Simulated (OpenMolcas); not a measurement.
**Single-point calculation, with input and output: B2 (charge +1) (part 1 of 2)**

- system: B2, charge +1, multiplicity 2
- method: ROMP2/3-21G, ROHF (OpenMolcas 26.06)

The geometry is that of the parent species in another charge or spin state. The geometry comes from this level: GFN2-xTB.

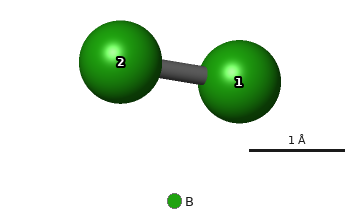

**Figure 1.** The input geometry (ball-and-stick view, seen at a tilt; atoms are numbered from 1 in the order of the input). Bond lengths as drawn: B–B 1.41 Å.

### The input
```
* B2 ROMP2
>>> EXPORT MOLCAS_PRINT=2
&GATEWAY
BASLIB=$CurrDir
COORD
2
angstrom
B        0.000000       0.000000       0.000000
B        0.000000       0.000000       1.405120
BASIS=3-21G
GROUP=NoSym
&SEWARD
&SCF
UHF
CHARGE=1
SPIN=2
THRESHOLDS=1e-10 1e-07 1e-07 1e-05
PRORBITALS=1 1
&RASSCF
FILEORB=$Project.UnaOrb
SPIN=2
NACTEL=1 0 0
INACTIVE=4
RAS2=1
OUTORBITALS=Canonical
ORBLISTING=Nothing
&CASPT2
IPEA=0.0
FROZEN=2
```

Command:
```bash
export MOLCAS_MEM=1860
pymolcas test.inp > test.log
```

### Log
```
--- Start Module: gateway ---

                                              &GATEWAY

                       available to each process: 1.9 GB of memory, 1 thread

 Basis Set     1 Label: B.3-21G
 Basis set is read from library:.
 basistype.tbl is not found

++    Symmetry information:
      ---------------------

                    Character Table for C1

                             E
                    a        1  x, y, xy, Rz, z, xz, Ry, yz, Rx, I
--

++    Basis set information:
      ----------------------

      Basis set label: B.3-21G.........

      Electronic valence basis set:
      ------------------
      Associated Effective Charge   5.000000 au
      Associated Actual Charge      5.000000 au
      Nuclear Model: Point charge

      Shell  nPrim  nBasis  Cartesian Spherical Contaminant
         s       6       3        X
         p       3       2        X
--

++    Molecular structure info:
      -------------------------

                    ************************************************
                    **** Cartesian Coordinates / bohr, angstrom ****
                    ************************************************

     Center  Label                x              y              z                     x              y              z
        1      B1               0.000000       0.000000       0.000000              0.000000       0.000000       0.000000
        2      B2               0.000000       0.000000       2.655292              0.000000       0.000000       1.405120
--

            Nuclear Potential Energy              9.41516046 au

--- Stop Module: gateway /rc=_RC_ALL_IS_WELL_ ---

--- Start Module: seward ---

                                              &SEWARD

                       available to each process: 1.9 GB of memory, 1 thread

               SEWARD will generate:
                  Multipole Moment integrals up to order  2
                  Kinetic Energy integrals
                  Nuclear Attraction integrals (point charge)
                  One-Electron Hamiltonian integrals
                  Velocity integrals
                  Orbital angular momentum around (  0.0000   0.0000   1.3276 )
                  Velocity quadrupole around (  0.0000   0.0000   1.3276 )
                  Two-Electron Repulsion integrals

                   Integrals are discarded if absolute value <: 1.00E-14
                   Integral cutoff threshold is set to       <: 1.00E-16

            Nuclear Potential Energy              9.41516046 au

      Basis set specifications :
      Symmetry species         a
      Basis functions           18

--- Stop Module: seward /rc=_RC_ALL_IS_WELL_ ---
--- Module seward spent 1 second ---

--- Start Module: scf ---

                                                &SCF

                       available to each process: 1.9 GB of memory, 1 thread

++    Input section:
      --------------

      Header of the integral files:

      Cartesian coordinates in angstrom:
      -----------------------------------------------------
      No.  Label        X            Y            Z
      -----------------------------------------------------
       1   B1         0.00000000   0.00000000   0.00000000
       2   B2         0.00000000   0.00000000   1.40512000
      -----------------------------------------------------
      Nuclear repulsion energy =    9.41516046
--

++    Orbital specifications:
      -----------------------

      Symmetry species               1
                                     a
      Frozen orbitals                0
      Start temperature = 0.500
      End temperature   = 0.010
      Temperature Factor= 0.460
      Deleted orbitals               0
      Total number of orbitals      18
      Number of basis functions     18
--

      Molecular charge                           1.000

++    Optimization specifications:
      ----------------------------

      SCF Algorithm: Conventional USCF
      D(i)-D(i-1) density differences are used
      Number of density matrices in core                 5
      Maximum number of NDDO SCF iterations            400
      Maximum number of HF SCF iterations              400
      Threshold for SCF energy change             1.00E-10
      Threshold for density matrix                1.00E-07
      Threshold for Fock matrix                   1.00E-07
      Threshold for linear dependence             1.00E-09
      Threshold at which DIIS is turned on        1.50E-01
      Maximum depth in the DIIS procedure                5
      Maximum depth in the BFGS Hessian update          30
      Threshold at which QNR/C2DIIS is turned on  7.50E-02
      Threshold for Norm(delta) (QNR/C2DIIS)      1.00E-05
      All orbitals punched on: UHFORB
--

      Input vectors read from INPORB
      Orbital file label: *Guess orbitals

++ Convergence information
                               UHF SCF        iterations: Energy and convergence statistics

Iter     Tot. SCF        One-elec.       Two-elec.     Energy      Max Dij or  Max Fij      DNorm      TNorm      AccCon     Time
         Energy          Energy          Energy        Change      Delta Norm                                                in Sec.
   1   -46.829390780   -77.891537409    21.646986171   0.00E+00    1.19E-01*   3.32E-01*    4.71E+00   2.00E+01   None         0.
   2   -47.430526351   -78.404096599    21.558409790  -6.01E-01*   2.89E-02*   5.00E-02*    6.39E+00   1.99E+01   EDIIS        0.
   3   -48.038399499   -79.455080918    22.001520960  -6.08E-01*   3.92E-02*   3.02E-02*    6.59E+00   2.01E+01   EDIIS        0.
   4   -48.142920924   -79.337742362    21.779660979  -1.05E-01*   3.31E-02*   1.44E-02*    6.20E-01   2.00E+01   EDIIS        0.
   5   -48.225678582   -79.310546584    21.669707543  -8.28E-02*   4.45E-02*   1.78E-02*    9.70E-01   2.00E+01   EDIIS        0.
   6   -48.311145358   -79.286623869    21.560318052  -8.55E-02*   4.19E-02*   1.59E-02*    1.23E+00   2.00E+01   EDIIS        0.
   7   -48.313373899   -79.356655667    21.628121309  -2.23E-03*   1.25E-02*   6.15E-03*    7.36E-01   2.00E+01   EDIIS        0.
   8   -48.313561069   -79.355305620    21.626584092  -1.87E-04*   6.67E-03*   2.49E-03*    2.37E-01   2.00E+01   EDIIS        0.
   9   -48.313593653   -79.355020553    21.626266441  -3.26E-05*   3.68E-03*   1.38E-03*    7.82E-02   2.00E+01   EDIIS        0.
  10   -48.313600829   -79.354799502    21.626038215  -7.18E-06*   2.07E-03*   7.73E-04*    2.73E-02   2.00E+01   EDIIS        0.
  11   -48.313602853   -79.354690380    21.625927069  -2.02E-06*   1.19E-03*   4.44E-04*    1.03E-02   2.00E+01   EDIIS        0.
  12   -48.348150685   -79.354684809    21.591373665  -3.45E-02*   3.76E-02*   2.10E-02*    3.88E-01   2.00E+01   EDIIS        0.
  13   -48.402957503   -79.400005817    21.581887855  -5.48E-02*   3.69E-02*   1.80E-02*    2.47E-01   2.00E+01   EDIIS        0.
  14   -48.403414399   -79.426095828    21.607520971  -4.57E-04*   1.20E-02*   5.84E-03*    4.65E-02   2.00E+01   EDIIS        0.

       Fermi aufbau procedure completed!
      nOcc(alpha)=    5
      nOcc(beta) =    4

  15   -48.403472632   -79.429121573    21.610488482  -5.82E-05*   8.87E-04*   3.37E-03*    2.07E-02   2.00E+01   c2DIIS       0.
  16   -48.403482591   -79.430455075    21.611812025  -9.96E-06*   5.65E-04*   1.74E-04*    3.61E-03   2.00E+01   QNRc2DIIS    0.
  17   -48.403482697   -79.430408962    21.611765807  -1.05E-07*   7.06E-04*   9.89E-05*    1.62E-03   2.00E+01   QNRc2DIIS    0.
  18   -48.403482745   -79.430383565    21.611740362  -4.80E-08*   1.48E-04*   1.73E-05*    1.78E-03   2.00E+01   QNRc2DIIS    0.
  19   -48.403482747   -79.430400558    21.611757353  -2.32E-09*   1.41E-05*   2.68E-06*    5.25E-04   2.00E+01   QNRc2DIIS    0.
  20   -48.403482747   -79.430397977    21.611754772  -3.07E-11    1.19E-06    1.90E-07*    1.83E-04   2.00E+01   QNRc2DIIS    0.
  21   -48.403482747   -79.430398295    21.611755089  -1.99E-13    9.54E-08    3.26E-08     9.50E-06   2.00E+01   QNRc2DIIS    0.

       Convergence after  21 Iterations
--

 *****************************************************************************************************************************
 *                                             SCF/KS-DFT Program, Final results                                             *
 *                                                       Final Results                                                       *
 *****************************************************************************************************************************

::    Total SCF energy                                -48.4034827469
      One-electron energy                             -79.4303982946
      Two-electron energy                              21.6117550890
      Nuclear repulsion energy                          9.4151604586
      Kinetic energy (interpolated)                    48.8504193972
      Virial theorem                                    0.9908509148
      Total spin, S(S+1)                                0.7534581605
      Total spin, S                                     0.5017275880
      Max non-diagonal density matrix element           0.0000000512
      Max non-diagonal Fock matrix element              0.0000000046

      All orbitals with orbital energies smaller than  E(LUMO)+0.5 are printed

++    Molecular orbitals:
      -------------------

      Title: UHF orbitals (alpha)

      Molecular orbitals for symmetry species 1: a

          Orbital            1         2         3         4         5         6         7         8         9        10
          Energy           -8.0160   -8.0144   -1.1306   -0.6988   -0.6543   -0.3396   -0.3329   -0.1547   -0.0952    0.1345
          Occ. No.          1.0000    1.0000    1.0000    1.0000    1.0000    0.0000    0.0000    0.0000    0.0000    0.0000

--

      All orbitals with orbital energies smaller than  E(LUMO)+0.5 are printed

++    Molecular orbitals:
      -------------------

      Title: UHF orbitals (beta)

      Molecular orbitals for symmetry species 1: a

          Orbital            1         2         3         4         5         6         7         8         9        10
          Energy           -8.0074   -8.0062   -1.0652   -0.6140   -0.3214   -0.3203   -0.2874   -0.0831   -0.0576    0.1459
          Occ. No.          1.0000    1.0000    1.0000    1.0000    0.0000    0.0000    0.0000    0.0000    0.0000    0.0000

--

++    Molecular charges:
      ------------------

      Mulliken charges per centre and basis function type
      ---------------------------------------------------

                            B1                      B2
                     alpha        beta       alpha        beta
      1s           1.8903      1.8147      1.8903      1.8147
      2px          0.0058      0.0000      0.0058      0.0000
      2pz          0.1097      0.1853      0.1097      0.1853
      2py          0.4942      0.0000      0.4942      0.0000
      Total        2.5000      2.0000      2.5000      2.0000
      Total              4.5000                  4.5000

      Charge            0.5000                  0.5000

      Total electronic charge=    9.000000

      Total            charge=    1.000000
--

++    Molecular orbitals:
      -------------------

      Title: Natural orbitals

      Molecular orbitals for symmetry species 1: a

          Orbital            1         2         3         4         5         6         7         8         9        10
          Energy           -8.0108   -8.0071   -0.6371   -1.0983   -0.4885   -0.1655    0.2052    0.9291    0.4693   -0.3300
          Occ. No.          2.0000    2.0000    1.9993    1.9990    1.0000    0.0010    0.0007    0.0000    0.0000    0.0000

          Orbital           11        12        13        14        15        16        17        18
          Energy           -0.1033    0.0984   -0.0891    0.3022    0.3090    0.4270    0.4300    0.5589
          Occ. No.          0.0000    0.0000    0.0000    0.0000    0.0000    0.0000    0.0000    0.0000

--

++    Molecular properties:
      ---------------------

      Charge (e):
                      =    1.0000
      Dipole Moment (debye):
      Origin of the operator (angstrom)=    0.0000    0.0000    0.7026
                   X=  6.6360E-16               Y= -9.2593E-16               Z=  1.8852E-10           Total=  1.8852E-10
      Center of Charge (angstrom)
                     X=    0.00000000               Y=   -0.00000000               Z=    0.70256000
      Quadrupole Moment (debye*angstrom):
      Origin of the operator (angstrom)=    0.0000    0.0000    0.7026
                  XX= -8.1390E+00              XY=  2.6740E-01              XZ= -1.7084E-15              YY= -1.0583E+01
                  YZ= -1.1472E-14              ZZ= -7.5985E+00
      In traceless form (debye*angstrom)
                  XX=  9.5161E-01              XY=  4.0110E-01              XZ= -2.5626E-15              YY= -2.7140E+00
                  YZ= -1.7207E-14              ZZ=  1.7624E+00
--

--- Stop Module: scf /rc=_RC_ALL_IS_WELL_ ---
--- Module scf spent 1 second ---

--- Start Module: rasscf ---

                                              &RASSCF

                       available to each process: 1.9 GB of memory, 1 thread

      Header of the ONEINT file:
      --------------------------

      OrdInt status: non-squared

      Cartesian coordinates in angstrom:
      -----------------------------------------------------
      No.  Label        X            Y            Z
      -----------------------------------------------------
       1   B1         0.00000000   0.00000000   0.00000000
       2   B2         0.00000000   0.00000000   1.40512000
      -----------------------------------------------------
      Nuclear repulsion energy =    9.41516046

++    Wave function specifications:
      -----------------------------

      Number of closed shell electrons           8
      Number of electrons in active shells       1
      Max number of holes in RAS1 space          0
      Max nr of electrons in RAS3 space          0
      Number of inactive orbitals                4
      Number of active orbitals                  1
      Number of secondary orbitals              13
      Spin quantum number                      0.5
      State symmetry                             1
--
```

The OpenMolcas run behind this (2 atoms in its input) took 3.9 s of wall time on one thread of Arm Neoverse V2. The host was shared, so the time is rough.
